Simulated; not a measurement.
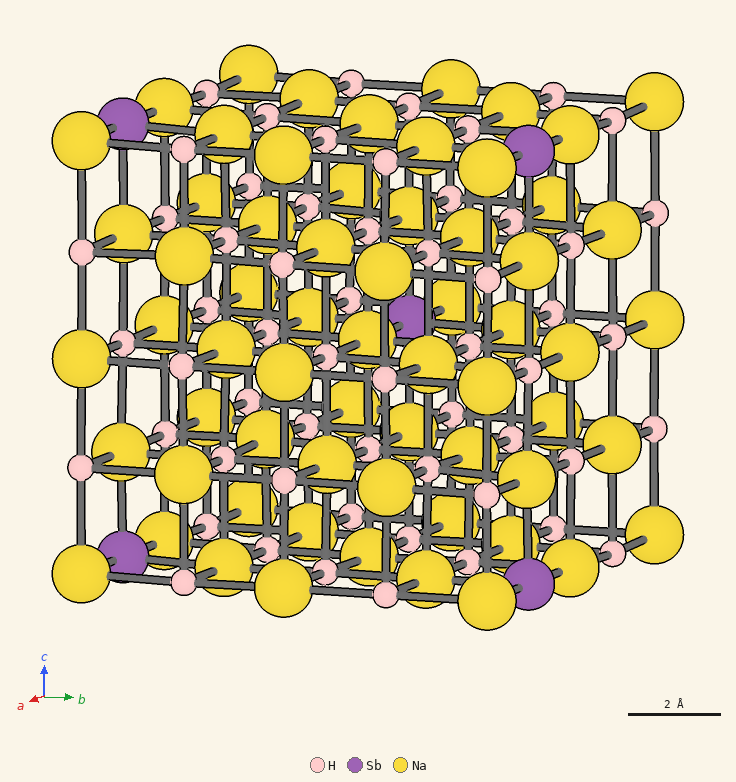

Fig. 1: The starting structure (ball-and-stick view of the cell of the calculation, seen slightly off an axis). Near neighbours in the crystal (not all of them lie inside the picture): H has 6 Na at 2.31 to 2.48 Å; Sb has 6 Na at 2.32 to 2.45 Å; Na has 5 H at 2.33 to 2.46 Å and 1 Sb at 2.32 to 2.45 Å; Na has 6 H at 2.31 to 2.48 Å.

# Geometry relaxation, with input and output: Sb2Na32H30 (part 1 of 2)

- system: Sb2Na32H30 (defect cell, 64 atoms in the cell)
- method: DFT, PBEsol, PAW, plane waves

### Input file
```yaml
crystal:
  lattice:
    - [9.585534, 0.000000, 0.000000]
    - [0.000000, 9.585534, 0.000000]
    - [0.000000, 0.000000, 9.585534]
  atoms:
    - { symbol: H, position: [0.247358, 0.999028, 0.998065] }
    - { symbol: H, position: [0.249294, 0.000764, 0.499084] }
    - { symbol: H, position: [0.249908, 0.497550, 0.000238] }
    - { symbol: H, position: [0.747929, 0.998795, 0.498176] }
    - { symbol: H, position: [0.749220, 0.497816, 0.000633] }
    - { symbol: H, position: [0.748670, 0.499365, 0.498069] }
    - { symbol: H, position: [0.000344, 0.252980, 0.999517] }
    - { symbol: H, position: [0.000342, 0.248090, 0.499050] }
    - { symbol: H, position: [0.000176, 0.750670, 0.002497] }
    - { symbol: H, position: [0.001234, 0.748650, 0.500774] }
    - { symbol: H, position: [0.498981, 0.251836, 0.998740] }
    - { symbol: H, position: [0.498807, 0.251516, 0.501065] }
    - { symbol: H, position: [0.499007, 0.746223, 0.001404] }
    - { symbol: H, position: [0.502094, 0.751082, 0.500470] }
    - { symbol: H, position: [0.001720, 0.999577, 0.248811] }
    - { symbol: H, position: [0.000761, 0.002439, 0.746719] }
    - { symbol: H, position: [0.999603, 0.500561, 0.250992] }
    - { symbol: H, position: [0.999594, 0.495580, 0.749418] }
    - { symbol: H, position: [0.498463, 0.000259, 0.250078] }
    - { symbol: H, position: [0.496772, 0.999517, 0.748224] }
    - { symbol: H, position: [0.497322, 0.500679, 0.245514] }
    - { symbol: H, position: [0.500968, 0.500452, 0.751394] }
    - { symbol: H, position: [0.250632, 0.246599, 0.246032] }
    - { symbol: H, position: [0.249484, 0.247767, 0.752856] }
    - { symbol: H, position: [0.248127, 0.749765, 0.247650] }
    - { symbol: H, position: [0.248558, 0.751172, 0.750662] }
    - { symbol: H, position: [0.753415, 0.248890, 0.246613] }
    - { symbol: H, position: [0.747722, 0.253312, 0.752647] }
    - { symbol: H, position: [0.748317, 0.750459, 0.255508] }
    - { symbol: H, position: [0.753140, 0.753829, 0.754800] }
    - { symbol: Sb, position: [0.251597, 0.500468, 0.503655] }
    - { symbol: Sb, position: [0.747288, 0.998027, 0.003726] }
    - { symbol: Na, position: [0.997464, 0.998897, 0.003192] }
    - { symbol: Na, position: [0.996714, 0.999129, 0.499627] }
    - { symbol: Na, position: [0.001999, 0.499260, 0.002283] }
    - { symbol: Na, position: [0.000017, 0.500780, 0.500236] }
    - { symbol: Na, position: [0.498384, 0.997129, 0.003372] }
    - { symbol: Na, position: [0.500496, 0.998232, 0.501616] }
    - { symbol: Na, position: [0.501000, 0.503707, 0.998010] }
    - { symbol: Na, position: [0.498298, 0.498507, 0.498992] }
    - { symbol: Na, position: [0.247465, 0.251214, 0.001030] }
    - { symbol: Na, position: [0.253354, 0.253239, 0.497368] }
    - { symbol: Na, position: [0.247879, 0.748323, 0.002916] }
    - { symbol: Na, position: [0.251212, 0.749645, 0.499898] }
    - { symbol: Na, position: [0.750201, 0.248603, 0.995701] }
    - { symbol: Na, position: [0.749504, 0.253786, 0.499683] }
    - { symbol: Na, position: [0.750930, 0.746479, 0.000231] }
    - { symbol: Na, position: [0.750305, 0.752540, 0.496263] }
    - { symbol: Na, position: [0.246426, 0.997331, 0.249256] }
    - { symbol: Na, position: [0.247623, 0.997753, 0.745297] }
    - { symbol: Na, position: [0.248507, 0.498079, 0.247882] }
    - { symbol: Na, position: [0.249704, 0.498488, 0.746931] }
    - { symbol: Na, position: [0.750988, 0.994676, 0.246161] }
    - { symbol: Na, position: [0.750458, 0.001462, 0.750813] }
    - { symbol: Na, position: [0.753487, 0.504466, 0.250189] }
    - { symbol: Na, position: [0.747145, 0.498430, 0.748941] }
    - { symbol: Na, position: [0.995892, 0.250720, 0.247968] }
    - { symbol: Na, position: [0.997929, 0.253196, 0.753111] }
    - { symbol: Na, position: [0.999096, 0.752313, 0.250367] }
    - { symbol: Na, position: [0.004303, 0.748209, 0.749805] }
    - { symbol: Na, position: [0.500856, 0.247247, 0.253855] }
    - { symbol: Na, position: [0.497607, 0.251875, 0.748531] }
    - { symbol: Na, position: [0.502521, 0.753227, 0.248628] }
    - { symbol: Na, position: [0.499899, 0.750637, 0.751969] }
  symmetry: { detect: false }
kpoints:
  mp_grid: { grid: [1, 1, 1], shift: [0.25, 0.25, 0.25] }
hamiltonian:
  xc: pbesol
scf:
  occupations: { method: fermi_dirac, width: 0.01 }
relax:
  f_tol: 0.03
  max_steps: 80
  escape_saddle: false
  adjacent_minimum: "off"
output:
  forces: true
  eigenvalues: true
  populations: true
```

Hardware: 8 threads of Intel Xeon @ 2.90GHz, 14 GiB of memory available, shared host.

Command:
```bash
dft run in.yaml --threads 8 --pin off --max-ram 13300MiB --runs-dir r --events-out ev --progress --plain
```

### Output
```
Pseudopotentials: kind: paw
Functional definition: PBEsol
  exchange = pbesol_x
  correlation = pbesol_c
Crystal: 64 atoms, lattice volume = 880.742 Å³
Basis set: ecut = 420 eV, 17077 PW (Γ), exchange–correlation on 144×144×144 points (8 copies of the dense FFT grid, shifted against one another)
Bands: 238, of which v1, the nominal top of the filled ones, is band 174 counted from 1 (173 counted from 0)
Symmetry: 1 space group operations
k-points: 1
Non-local potential: H, projectors of the file, l = 0: 2, l = 1: 1
Non-local potential: Sb, projectors of the file, l = 0: 2, l = 1: 2, l = 2: 2, l = 3: 2
Non-local potential: Na, projectors of the file, l = 0: 3, l = 1: 2, l = 2: 1
PAW form: soft (Blöchl's): semilocal exchange-correlation on the pseudo side does not see the compensation charge
PAW frozen core: Sb, regenerated for the run's functional, and the local potential with it (the file was generated under x = pbe(κ = 0.804, μ = 0.2195149727645171), c = pbe(β = 0.06672455060314922))
PAW frozen core: Na, regenerated for the run's functional, and the local potential with it (the file was generated under x = pbe(κ = 0.804, μ = 0.2195149727645171), c = pbe(β = 0.06672455060314922))
PAW one-centre angular grid: H, 110 points (default); XC on 64 Gauss nodes
PAW one-centre angular grid: Sb, 590 points (default); XC on 64 Gauss nodes
PAW one-centre angular grid: Na, 110 points (default); XC on 64 Gauss nodes
Initial density: superposition of atomic densities (neutral atoms: chi_scale 0, normalization atom), corrected by the library's trained network
Initial wavefunctions: pseudopotential atomic-orbital guess
Functional: x = pbesol(κ = 0.804, μ = 0.12345679012345678), c = pbesol(β = 0.046)
SCF iter   1: F=—  HF=-60511.154845 eV  |F-HF|=—  |Δ(HF+E_count)|=         —  Δρ=9.49e-3  dr2=1.09e0  ethr=1.77e-3  ⟨swp⟩=6.0  Hψ=1010  notcnv=0  defer=34
preconditioner: auto → Resta (q_TF=auto, 2.337 Å⁻¹)  ε∞=2.7  [insulator: Δε(μ)=0.103 eV  Ē_g=8.252 eV  σ=0.010 eV  W_gap=0.99  n_scr=178 (ndim 8)  ℏωp=10.6 eV  f_vac=0.000  D(μ)=2.38/eV (n_scr^D=6)  ε∞_Penn≈2.7]
SCF iter   2: F=—  HF=-60510.951807 eV  |F-HF|=—  |Δ(HF+E_count)|=   2.03e-1  Δρ=6.33e-3  dr2=5.60e-1  ethr=3.13e-4  ⟨swp⟩=2.0  Hψ=285  notcnv=0  defer=54
SCF iter   3: F=—  HF=-60510.930584 eV  |F-HF|=—  |Δ(HF+E_count)|=   2.12e-2  Δρ=4.99e-3  dr2=3.54e-1  ethr=1.61e-4  ⟨swp⟩=2.0  Hψ=227  notcnv=0  defer=55
SCF iter   4: F=—  HF=-60510.886377 eV  |F-HF|=—  |Δ(HF+E_count)|=   4.42e-2  Δρ=2.50e-3  dr2=9.35e-2  ethr=1.02e-4  ⟨swp⟩=2.0  Hψ=214  notcnv=0  defer=55
SCF iter   5: F=—  HF=-60510.881596 eV  |F-HF|=—  |Δ(HF+E_count)|=   4.78e-3  Δρ=1.10e-3  dr2=1.80e-2  ethr=2.69e-5  ⟨swp⟩=1.0  Hψ=274  notcnv=0  defer=55
SCF iter   6: F=—  HF=-60510.882163 eV  |F-HF|=—  |Δ(HF+E_count)|=   5.67e-4  Δρ=7.73e-4  dr2=9.03e-3  ethr=5.16e-6  ⟨swp⟩=2.0  Hψ=185  notcnv=0  defer=55
SCF iter   7: F=—  HF=-60510.881636 eV  |F-HF|=—  |Δ(HF+E_count)|=   5.27e-4  Δρ=1.13e-4  dr2=1.41e-4  ethr=2.59e-6  ⟨swp⟩=1.0  Hψ=183  notcnv=0  defer=55
SCF iter   8: F=—  HF=-60510.881644 eV  |F-HF|=—  |Δ(HF+E_count)|=   7.26e-6  Δρ=7.58e-5  dr2=6.61e-5  ethr=4.04e-8  ⟨swp⟩=2.0  Hψ=219  notcnv=0  defer=55
SCF iter   9: F=—  HF=-60510.881653 eV  |F-HF|=—  |Δ(HF+E_count)|=   9.67e-6  Δρ=8.39e-5  dr2=1.02e-4  ethr=1.90e-8  ⟨swp⟩=2.0  Hψ=219  notcnv=0  defer=55
SCF iter  10: F=-60510.881645 eV  HF=-60510.881648 eV  |F-HF|=2.70e-6  |Δ(HF+E_count)|=   5.66e-6  Δρ=2.00e-5  dr2=5.27e-6  ethr=6.47e-9  ⟨swp⟩=15.0  Hψ=1572  notcnv=0
SCF 1 converged in 10 iterations: F = -60510.881645 eV  dr2 = 5.27e-6
  greatest PAW one-centre occupation: 1.000 electrons in one spin orbital (limit 2), on the Na atom at site 52 (counted from 0), in its partial waves of l = 1
relax step   1: F+E_penalty+E_count = -60510.88164502 eV  Δ(F+E_penalty+E_count) = +0.000e0 eV  max|allowed force component| = 4.092e0 eV/Å  Δτ_max = 0.0000 Å  (10 SCF iters, dr2 threshold 2.25e-5 eV, accepted)
Initial density: handed on by an earlier stage of this run
Initial wavefunctions: those handed on with the density
iter 1 solved again at ethr=1.69e-4 eV; its pass at ethr=3.10e-3 eV (dr2=5.87e-1 eV) is discarded
SCF iter   1: F=—  HF=-60516.206450 eV  |F-HF|=—  |Δ(HF+E_count)|=         —  Δρ=5.58e-3  dr2=5.68e-1  ethr=1.69e-4  ⟨swp⟩=1.0  Hψ=705  notcnv=0  defer=55
preconditioner: auto → Kerker (q_TF=auto, 2.337 Å⁻¹)  [metal: Δε(μ)=0.016 eV  Ē_g=8.220 eV  σ=0.010 eV  W_gap=0.37  n_scr=178 (ndim 8)  ℏωp=10.6 eV  f_vac=0.000  D(μ)=106.16/eV (n_scr^D=1502)]
SCF iter   2: F=—  HF=-60516.155825 eV  |F-HF|=—  |Δ(HF+E_count)|=   5.06e-2  Δρ=3.89e-3  dr2=3.28e-1  ethr=1.63e-4  ⟨swp⟩=2.0  Hψ=188  notcnv=0  defer=55
SCF iter   3: F=—  HF=-60516.127051 eV  |F-HF|=—  |Δ(HF+E_count)|=   2.88e-2  Δρ=3.77e-3  dr2=2.81e-1  ethr=9.43e-5  ⟨swp⟩=2.0  Hψ=228  notcnv=0  defer=55
preconditioner: auto → Resta (q_TF=auto, 2.337 Å⁻¹)  ε∞=2.7  [insulator: Δε(μ)=0.027 eV  Ē_g=8.232 eV  σ=0.010 eV  W_gap=0.58  n_scr=178 (ndim 8)  ℏωp=10.6 eV  f_vac=0.000  D(μ)=82.31/eV (n_scr^D=1020)  ε∞_Penn≈2.7]
SCF iter   4: F=—  HF=-60516.088487 eV  |F-HF|=—  |Δ(HF+E_count)|=   3.86e-2  Δρ=1.96e-3  dr2=5.53e-2  ethr=8.07e-5  ⟨swp⟩=2.0  Hψ=287  notcnv=0  defer=55
SCF iter   5: F=—  HF=-60516.087213 eV  |F-HF|=—  |Δ(HF+E_count)|=   1.27e-3  Δρ=1.10e-3  dr2=1.48e-2  ethr=1.59e-5  ⟨swp⟩=2.0  Hψ=217  notcnv=0  defer=55
SCF iter   6: F=—  HF=-60516.086639 eV  |F-HF|=—  |Δ(HF+E_count)|=   5.74e-4  Δρ=7.57e-4  dr2=8.50e-3  ethr=4.26e-6  ⟨swp⟩=1.0  Hψ=183  notcnv=0  defer=55
SCF iter   7: F=—  HF=-60516.086186 eV  |F-HF|=—  |Δ(HF+E_count)|=   4.53e-4  Δρ=1.96e-4  dr2=5.16e-4  ethr=2.44e-6  ⟨swp⟩=1.0  Hψ=183  notcnv=0  defer=55
relax step   2: F+E_penalty+E_count = -60516.08609720 eV  Δ(F+E_penalty+E_count) = -5.204e0 eV  max|allowed force component| = 1.745e0 eV/Å  Δτ_max = 0.1949 Å  (9 SCF iters, dr2 threshold 1.00e-4 eV, accepted)
preconditioner: auto → Resta (q_TF=auto, 2.337 Å⁻¹)  ε∞=2.7  [insulator: Δε(μ)=0.036 eV  Ē_g=8.215 eV  σ=0.010 eV  W_gap=0.71  n_scr=178 (ndim 8)  ℏωp=10.6 eV  f_vac=0.000  D(μ)=56.43/eV (n_scr^D=586)  ε∞_Penn≈2.7]
preconditioner: auto → Kerker (q_TF=auto, 2.337 Å⁻¹)  [metal: Δε(μ)=0.012 eV  Ē_g=8.227 eV  σ=0.010 eV  W_gap=0.30  n_scr=178 (ndim 8)  ℏωp=10.6 eV  f_vac=0.000  D(μ)=97.87/eV (n_scr^D=1356)]
preconditioner: auto → Resta (q_TF=auto, 2.337 Å⁻¹)  ε∞=2.7  [insulator: Δε(μ)=0.038 eV  Ē_g=8.228 eV  σ=0.010 eV  W_gap=0.74  n_scr=178 (ndim 8)  ℏωp=10.6 eV  f_vac=0.000  D(μ)=56.93/eV (n_scr^D=618)  ε∞_Penn≈2.7]
relax step   3: F+E_penalty+E_count = -60517.79792469 eV  Δ(F+E_penalty+E_count) = -1.712e0 eV  max|allowed force component| = 1.487e-1 eV/Å  Δτ_max = 0.1940 Å  (8 SCF iters, dr2 threshold 1.00e-4 eV, accepted)
preconditioner: auto → Resta (q_TF=auto, 2.337 Å⁻¹)  ε∞=2.7  [insulator: Δε(μ)=0.145 eV  Ē_g=8.233 eV  σ=0.010 eV  W_gap=1.00  n_scr=178 (ndim 8)  ℏωp=10.6 eV  f_vac=0.000  D(μ)=0.37/eV (n_scr^D=0)  ε∞_Penn≈2.7]
relax step   4: F+E_penalty+E_count = -60517.84784744 eV  Δ(F+E_penalty+E_count) = -4.992e-2 eV  max|allowed force component| = 4.807e-2 eV/Å  Δτ_max = 0.0789 Å  (11 SCF iters, dr2 threshold 1.38e-6 eV, accepted)
preconditioner: auto → Resta (q_TF=auto, 2.337 Å⁻¹)  ε∞=2.7  [insulator: Δε(μ)=0.137 eV  Ē_g=8.231 eV  σ=0.010 eV  W_gap=1.00  n_scr=178 (ndim 8)  ℏωp=10.6 eV  f_vac=0.000  D(μ)=0.53/eV (n_scr^D=0)  ε∞_Penn≈2.7]
SCF iter   4: F=—  HF=-60517.851190 eV  |F-HF|=—  |Δ(HF+E_count)|=   1.22e-3  Δρ=2.33e-4  dr2=8.36e-4  ethr=3.64e-6  ⟨swp⟩=2.0  Hψ=217  notcnv=0  defer=57
SCF iter   5: F=—  HF=-60517.851114 eV  |F-HF|=—  |Δ(HF+E_count)|=   7.59e-5  Δρ=6.75e-5  dr2=7.87e-5  ethr=2.40e-7  ⟨swp⟩=2.0  Hψ=217  notcnv=0  defer=57
SCF iter   6: F=—  HF=-60517.851880 eV  |F-HF|=—  |Δ(HF+E_count)|=   7.66e-4  Δρ=4.28e-5  dr2=5.97e-5  ethr=2.26e-8  ⟨swp⟩=3.0  Hψ=315  notcnv=0  defer=57
SCF iter   7: F=—  HF=-60517.851878 eV  |F-HF|=—  |Δ(HF+E_count)|=   2.38e-6  Δρ=1.90e-5  dr2=5.44e-6  ethr=1.71e-8  ⟨swp⟩=1.0  Hψ=181  notcnv=0  defer=57
SCF iter   8: F=—  HF=-60517.851878 eV  |F-HF|=—  |Δ(HF+E_count)|=   1.12e-7  Δρ=1.31e-5  dr2=2.51e-6  ethr=1.56e-9  ⟨swp⟩=2.0  Hψ=217  notcnv=0  defer=57
SCF iter   9: F=—  HF=-60517.851878 eV  |F-HF|=—  |Δ(HF+E_count)|=   1.29e-7  Δρ=4.78e-6  dr2=4.19e-7  ethr=7.21e-10  ⟨swp⟩=2.0  Hψ=217  notcnv=0  defer=57
SCF iter  10: F=-60517.851878 eV  HF=-60517.851878 eV  |F-HF|=1.93e-8  |Δ(HF+E_count)|=   1.76e-8  Δρ=9.19e-7  dr2=2.47e-8  ethr=2.87e-11  ⟨swp⟩=11.0  Hψ=994  notcnv=0
SCF 5 converged in 10 iterations: F = -60517.851878 eV  dr2 = 2.47e-8
  greatest PAW one-centre occupation: 0.999 electrons in one spin orbital (limit 2), on the Na atom at site 36 (counted from 0), in its partial waves of l = 0
relax step   5: F+E_penalty+E_count = -60517.85187782 eV  Δ(F+E_penalty+E_count) = -4.030e-3 eV  max|allowed force component| = 5.698e-2 eV/Å  Δτ_max = 0.0598 Å  (10 SCF iters, accepted)
SCF iter   1: F=—  HF=-60517.859174 eV  |F-HF|=—  |Δ(HF+E_count)|=         —  Δρ=6.77e-4  dr2=4.72e-3  ethr=2.37e-5  ⟨swp⟩=4.0  Hψ=330  notcnv=0  defer=57
preconditioner: auto → Resta (q_TF=auto, 2.337 Å⁻¹)  ε∞=2.7  [insulator: Δε(μ)=0.065 eV  Ē_g=8.232 eV  σ=0.010 eV  W_gap=0.92  n_scr=178 (ndim 8)  ℏωp=10.6 eV  f_vac=0.000  D(μ)=19.33/eV (n_scr^D=122)  ε∞_Penn≈2.7]
SCF iter   2: F=—  HF=-60517.858402 eV  |F-HF|=—  |Δ(HF+E_count)|=   7.71e-4  Δρ=3.58e-4  dr2=1.38e-3  ethr=1.36e-6  ⟨swp⟩=1.0  Hψ=274  notcnv=0  defer=57
SCF iter   3: F=—  HF=-60517.858304 eV  |F-HF|=—  |Δ(HF+E_count)|=   9.86e-5  Δρ=3.22e-4  dr2=1.62e-3  ethr=3.97e-7  ⟨swp⟩=2.0  Hψ=217  notcnv=0  defer=57
SCF iter   4: F=—  HF=-60517.858166 eV  |F-HF|=—  |Δ(HF+E_count)|=   1.38e-4  Δρ=5.21e-5  dr2=4.59e-5  ethr=3.97e-7  ⟨swp⟩=2.0  Hψ=217  notcnv=0  defer=57
SCF iter   5: F=—  HF=-60517.859021 eV  |F-HF|=—  |Δ(HF+E_count)|=   8.55e-4  Δρ=2.05e-5  dr2=1.58e-5  ethr=1.32e-8  ⟨swp⟩=3.0  Hψ=391  notcnv=0  defer=57
SCF iter   6: F=—  HF=-60517.859021 eV  |F-HF|=—  |Δ(HF+E_count)|=   2.46e-7  Δρ=8.81e-6  dr2=1.35e-6  ethr=4.53e-9  ⟨swp⟩=1.0  Hψ=181  notcnv=0  defer=57
SCF iter   7: F=—  HF=-60517.859021 eV  |F-HF|=—  |Δ(HF+E_count)|=   1.82e-7  Δρ=4.08e-6  dr2=2.43e-7  ethr=3.87e-10  ⟨swp⟩=2.0  Hψ=217  notcnv=0  defer=57
SCF iter   8: F=—  HF=-60517.859021 eV  |F-HF|=—  |Δ(HF+E_count)|=   8.55e-9  Δρ=3.33e-6  dr2=1.73e-7  ethr=2.87e-11  ⟨swp⟩=10.0  Hψ=1025  notcnv=0
SCF iter   9: F=-60517.859021 eV  HF=-60517.859021 eV  |F-HF|=2.38e-9  |Δ(HF+E_count)|=   1.24e-8  Δρ=6.85e-7  dr2=6.89e-9  ethr=2.87e-11  ⟨swp⟩=2.0  Hψ=561  notcnv=0
SCF 6 converged in 9 iterations: F = -60517.859021 eV  dr2 = 6.89e-9
  greatest PAW one-centre occupation: 0.999 electrons in one spin orbital (limit 2), on the Na atom at site 52 (counted from 0), in its partial waves of l = 0
relax step   6: F+E_penalty+E_count = -60517.85902108 eV  Δ(F+E_penalty+E_count) = -7.143e-3 eV  max|allowed force component| = 1.639e-2 eV/Å  Δτ_max = 0.0218 Å  (9 SCF iters, accepted)
```

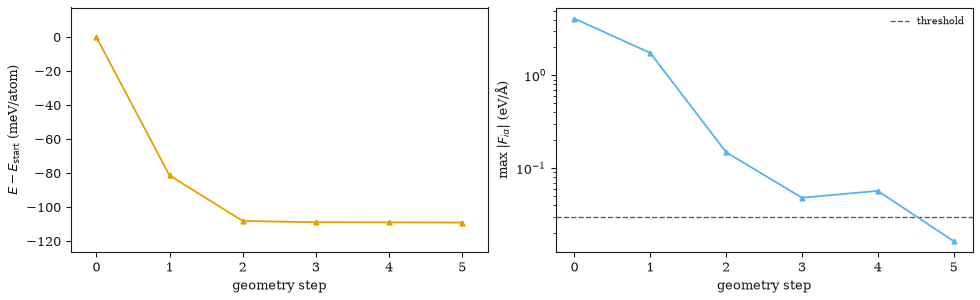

Fig. 2: Progress of the relaxation, step by step (the first geometry is step 0 here and step 1 in the log).
